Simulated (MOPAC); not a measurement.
Frequency calculation, with input and output: CH$_{3}$NOSi (part 1 of 2)

System: CH$_{3}$NOSi.
Method: PM6-DH+, closed shell, dispersion DH+ (MOPAC 23.2.5).

The geometry was optimised with PM6-DH+.

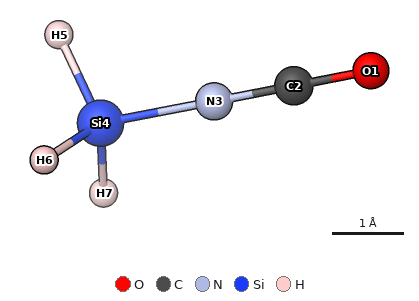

Fig. 1: The structure (ball-and-stick view, seen at a tilt; atoms are numbered from 1 in the order of the input). Bond lengths as drawn: C–N 1.22 Å, C–O 1.18 Å, H–Si 1.47 Å and N–Si 1.73 Å.

### Input (ch3nosi.mop)
```
PM6-DH+ FORCE THERMO(200,600,200) CHARGE=0 AUX(PRECISION=6) T=10M THREADS=1
CH3NOSi

O 1.181022 1 -2.447743 1 1.446909 1
C 0.732682 1 -1.515296 1 0.888759 1
N 0.268337 1 -0.549836 1 0.310761 1
Si -0.387327 1 0.826698 1 -0.504612 1
H 0.712765 1 1.612896 1 -1.083233 1
H -1.133109 1 1.648152 1 0.460842 1
H -1.289548 1 0.370492 1 -1.572646 1
```

Command:
```bash
mopac ch3nosi.mop
```

### The program's output
```
MOPAC v23.2.5
PM6-DH+ CALCULATION RESULTS

 *  PM6-DH+    - CORRECT DISPERSION AND HYDROGEN BOND TERMS USING PM6-DH+
 *
 *
 *
 *                 CHARGE ON SYSTEM = 0
 *
 *
 *
 *  FORCE      - FORCE CALCULATION SPECIFIED
 *  THREADS=1  - MULTI-THREADING NOT USED
 *  AUX        - OUTPUT AUXILIARY INFORMATION
 *  THERMO     - THERMODYNAMIC QUANTITIES TO BE CALCULATED
PM6-DH+ FORCE THERMO(200,600,200) CHARGE=0 AUX(PRECISION=6) T=10M THREADS=1
 CH3NOSi

   ATOM   CHEMICAL          X               Y               Z
  NUMBER   SYMBOL      (ANGSTROMS)     (ANGSTROMS)     (ANGSTROMS)

     1       O          1.18102200  *  -2.44774300  *   1.44690900  *
     2       C          0.73268200  *  -1.51529600  *   0.88875900  *
     3       N          0.26833700  *  -0.54983600  *   0.31076100  *
     4      Si         -0.38732700  *   0.82669800  *  -0.50461200  *
     5       H          0.71276500  *   1.61289600  *  -1.08323300  *
     6       H         -1.13310900  *   1.64815200  *   0.46084200  *
     7       H         -1.28954800  *   0.37049200  *  -1.57264600  *

          CARTESIAN COORDINATES

    NO.       ATOM           X           Y           Z

     1         O          1.1810     -2.4477      1.4469
     2         C          0.7327     -1.5153      0.8888
     3         N          0.2683     -0.5498      0.3108
     4        Si         -0.3873      0.8267     -0.5046
     5         H          0.7128      1.6129     -1.0832
     6         H         -1.1331      1.6482      0.4608
     7         H         -1.2895      0.3705     -1.5726

 "Third-Generation Hydrogen-Bonding Corrections for Semiempirical QM Methods and Force Fields"

           Empirical Formula: C H3 N O Si  =     7 atoms

      MOLECULAR POINT GROUP   :   C3v

      RHF CALCULATION, NO. OF DOUBLY OCCUPIED LEVELS = 11

          *********************************************
          *                                           *
          *                 WARNING                   *
          *                                           *
          *********************************************

          Dispersion parameters missing for Silicon

          *********************************************
          *                                           *
          *              END OF WARNING               *
          *                                           *
          *********************************************

          HEAT OF FORMATION =     -45.952410 KCALS/MOLE

          CARTESIAN COORDINATE DERIVATIVES

   NUMBER  ATOM         X            Y            Z

     1       O      0.045153    -0.041393     0.022745
     2       C     -0.006473     0.019092    -0.014845
     3       N     -0.023740     0.049252    -0.020155
     4      Si     -0.021225     0.002997     0.000190
     5       H     -0.000498    -0.009951    -0.006154
     6       H     -0.003412     0.000590     0.006980
     7       H      0.010195    -0.020586     0.011239

 DIPOLE           X         Y         Z       TOTAL
 POINT-CHG.     3.254    -0.012     0.006     3.254
 HYBRID        -1.729     0.006    -0.003     1.729
 SUM            1.526    -0.006     0.003     1.526

          GRADIENT NORM =   0.09800

          MOLECULAR WEIGHT =   73.13

          ROTATIONAL CONSTANTS IN CM(-1)

          A =    2.88739956   B =    0.07989554   C =    0.07989546

           PRINCIPAL MOMENTS OF INERTIA IN UNITS OF 10**(-40)*GRAM-CM**2

          A =        9.6948   B =      350.3669   C =      350.3672

          ORIENTATION OF MOLECULE IN FORCE CALCULATION

    NO.       ATOM         X         Y         Z

     1          O      -2.4249    0.0032   -0.0016
     2          C      -1.2493    0.0032   -0.0016
     3          N      -0.0320    0.0034   -0.0016
     4         Si       1.6970   -0.0042    0.0021
     5          H       2.1758   -1.0808   -0.8782
     6          H       2.1746   -0.2327    1.3742
     7          H       2.1863    1.2938   -0.4864

    FIRST DERIVATIVES WILL BE USED IN THE CALCULATION OF SECOND DERIVATIVES

          ESTIMATED TIME TO COMPLETE CALCULATION =        0.33 SECONDS

    FOR POINT-GROUP C3v  THERE ARE   6 UNIQUE SYMMETRY FUNCTIONS.

 STEP:   1 TIME =     0.01 SECS, INTEGRAL =      0.01 TIME LEFT:    599.98
 STEP:   2 TIME =     0.01 SECS, INTEGRAL =      0.02 TIME LEFT:    599.98
 STEP:   3 TIME =     0.00 SECS, INTEGRAL =      0.02 TIME LEFT:    599.98
 STEP:   4 TIME =     0.01 SECS, INTEGRAL =      0.02 TIME LEFT:    599.97
 STEP:   5 TIME =     0.01 SECS, INTEGRAL =      0.03 TIME LEFT:    599.96
 STEP:   6 TIME =     0.01 SECS, INTEGRAL =      0.04 TIME LEFT:    599.95
 STEP:   7 TIME =     0.00 SECS, INTEGRAL =      0.04 TIME LEFT:    599.95
 STEP:   8 TIME =     0.01 SECS, INTEGRAL =      0.05 TIME LEFT:    599.95
 STEP:   9 TIME =     0.01 SECS, INTEGRAL =      0.05 TIME LEFT:    599.94
 STEP:  10 TIME =     0.01 SECS, INTEGRAL =      0.06 TIME LEFT:    599.93
 STEP:  11 TIME =     0.01 SECS, INTEGRAL =      0.07 TIME LEFT:    599.92
 STEP:  12 TIME =     0.00 SECS, INTEGRAL =      0.07 TIME LEFT:    599.92
 STEP:  13 TIME =     0.01 SECS, INTEGRAL =      0.08 TIME LEFT:    599.91
 STEP:  14 TIME =     0.01 SECS, INTEGRAL =      0.09 TIME LEFT:    599.91
 STEP:  15 TIME =     0.01 SECS, INTEGRAL =      0.09 TIME LEFT:    599.90
 STEP:  16                       INTEGRAL =      0.09 TIME LEFT:    599.90
 STEP:  17                       INTEGRAL =      0.09 TIME LEFT:    599.90
 STEP:  18                       INTEGRAL =      0.09 TIME LEFT:    599.90
 STEP:  19                       INTEGRAL =      0.09 TIME LEFT:    599.90
 STEP:  20                       INTEGRAL =      0.09 TIME LEFT:    599.90
 STEP:  21                       INTEGRAL =      0.09 TIME LEFT:    599.90

(To convert to Hartree/Bohr^2, multiply by (10^(-21) x N x a0^2)/(4.184 x 627.51) =  0.0642)

           FORCE MATRIX IN MILLIDYNES/ANGSTROM

                  O  1       C  2       N  3      Si  4       H  5       H  6
 ------------------------------------------------------------------------------
     O    1  15.356001
     C    2  13.361587  26.865465
     N    3   2.437358  11.921010  17.548472
    Si    4   0.511590   1.772627   2.947788   8.759747
     H    5   0.041139   0.081431   0.197322   2.596750   2.647255
     H    6   0.041166   0.081617   0.196733   2.597084   0.188491   2.647255
     H    7   0.041154   0.080852   0.195957   2.597108   0.187881   0.188491

                  H  7
 ------------------
     H    7   2.647255

          HEAT OF FORMATION =     -45.952410 KCALS/MOLE

          ZERO POINT ENERGY      22.835 KCAL/MOL

           NORMAL COORDINATE ANALYSIS (Total motion = 1 Angstrom)

   Root No.       1         2         3         4         5         6         7         8

                 1 E       1 E       2 E       2 E       3 E       3 E       1 A1      4 E

                 127.4     127.4     504.2     504.2     596.6     596.6     609.8     905.7

           1    0.0000   -0.0002   -0.0000   -0.0003   -0.0000   -0.0000   -0.1356    0.0000
           2   -0.0470   -0.0977   -0.0735   -0.1240    0.0008   -0.0016    0.0003    0.0003
           3   -0.0979    0.0468   -0.1247    0.0731    0.0017    0.0008   -0.0002   -0.0001
           4   -0.0000    0.0001    0.0001    0.0008    0.0000    0.0000   -0.1031   -0.0000
           5    0.0174    0.0361    0.1875    0.3163   -0.0038    0.0073    0.0002   -0.0020
           6    0.0362   -0.0173    0.3181   -0.1864   -0.0077   -0.0036   -0.0001    0.0007
           7   -0.0000    0.0005   -0.0000   -0.0003   -0.0000   -0.0001   -0.0753    0.0000
           8    0.0908    0.1889   -0.0654   -0.1104    0.0230   -0.0450    0.0001    0.0055
           9    0.1894   -0.0906   -0.1110    0.0651    0.0475    0.0218   -0.0001   -0.0020
          10    0.0000   -0.0001   -0.0000   -0.0000    0.0000    0.0001    0.1394   -0.0001
          11   -0.0201   -0.0417   -0.0082   -0.0138   -0.0151    0.0295   -0.0003   -0.0237
          12   -0.0418    0.0200   -0.0139    0.0081   -0.0312   -0.0143    0.0002    0.0085
          13   -0.2034   -0.0956    0.1483    0.0546    0.4120   -0.1814    0.1817   -0.0529
          14   -0.0549   -0.1145    0.0175    0.0408    0.0698   -0.0795    0.0090    0.2396
          15   -0.1112    0.0568    0.0380   -0.0283    0.0989    0.0163    0.0079   -0.3407
          16    0.1845   -0.1283   -0.1216    0.1005   -0.3717   -0.2474    0.1817   -0.0500
          17   -0.0530   -0.1155    0.0280    0.0426    0.0263   -0.0670    0.0016    0.4135
          18   -0.1121    0.0532    0.0357   -0.0188    0.1107    0.0599   -0.0118    0.0953
          19    0.0189    0.2230   -0.0267   -0.1548   -0.0402    0.4281    0.1818    0.1042
          20   -0.0570   -0.1126    0.0242    0.0341    0.0366   -0.1123   -0.0118   -0.0513
          21   -0.1202    0.0544    0.0445   -0.0222    0.0639    0.0494    0.0045    0.0281

   Root No.       9        10        11        12        13        14        15

                 4 E       2 A1      3 A1      4 A1      5 E       5 E       5 A1

                 905.7     928.5    1484.3    2125.6    2138.1    2138.1    2281.6

           1   -0.0000    0.0081   -0.3380   -0.0015    0.0000   -0.0000   -0.1823
           2    0.0001   -0.0000    0.0003    0.0000    0.0000    0.0000    0.0004
           3    0.0003    0.0000   -0.0002   -0.0000   -0.0000   -0.0000   -0.0002
           4    0.0000   -0.0001    0.0565    0.0024   -0.0000   -0.0000    0.5003
           5   -0.0007    0.0000   -0.0003    0.0000   -0.0000   -0.0000   -0.0010
           6   -0.0019   -0.0000    0.0001   -0.0000   -0.0001    0.0000    0.0005
           7   -0.0000    0.0022    0.4387    0.0011   -0.0000   -0.0000   -0.2166
           8    0.0019   -0.0000   -0.0009   -0.0000   -0.0002   -0.0004    0.0004
           9    0.0052    0.0000    0.0004    0.0000   -0.0004    0.0002   -0.0002
          10    0.0000   -0.0372   -0.0470   -0.0130   -0.0000   -0.0001   -0.0042
          11   -0.0082    0.0001    0.0003    0.0000   -0.0137   -0.0209    0.0000
          12   -0.0227   -0.0000   -0.0002   -0.0000   -0.0215    0.0133   -0.0000
          13   -0.0863    0.2926   -0.0315    0.1139   -0.1631   -0.0523    0.0196
          14   -0.1873    0.0947    0.0192   -0.2374    0.3568    0.1115    0.0197
          15    0.1547    0.0785    0.0153   -0.1944    0.2886    0.0958    0.0162
          16    0.0879    0.2927   -0.0315    0.1138    0.1280   -0.1109    0.0197
          17    0.2297    0.0195    0.0043   -0.0502   -0.0609    0.0472    0.0041
          18   -0.0117   -0.1214   -0.0242    0.3029    0.3554   -0.3086   -0.0252
          19   -0.0018    0.2923   -0.0319    0.1149    0.0352    0.1647    0.0196
          20    0.1656   -0.1160   -0.0224    0.2869    0.0903    0.4291   -0.0239
          21    0.4334    0.0437    0.0084   -0.1080   -0.0384   -0.1621    0.0090

           MASS-WEIGHTED COORDINATE ANALYSIS (NORMAL COORDINATES)

   Root No.       1         2         3         4         5         6         7         8

                 1 E       1 E       2 E       2 E       3 E       3 E       1 A1      4 E

                 127.4     127.4     504.2     504.2     596.6     596.6     609.8     905.7
```

Run time: the MOPAC run behind this (7 atoms in its input) took 0.12 s of wall time on one thread of Arm Neoverse N1. The host was shared with other jobs.
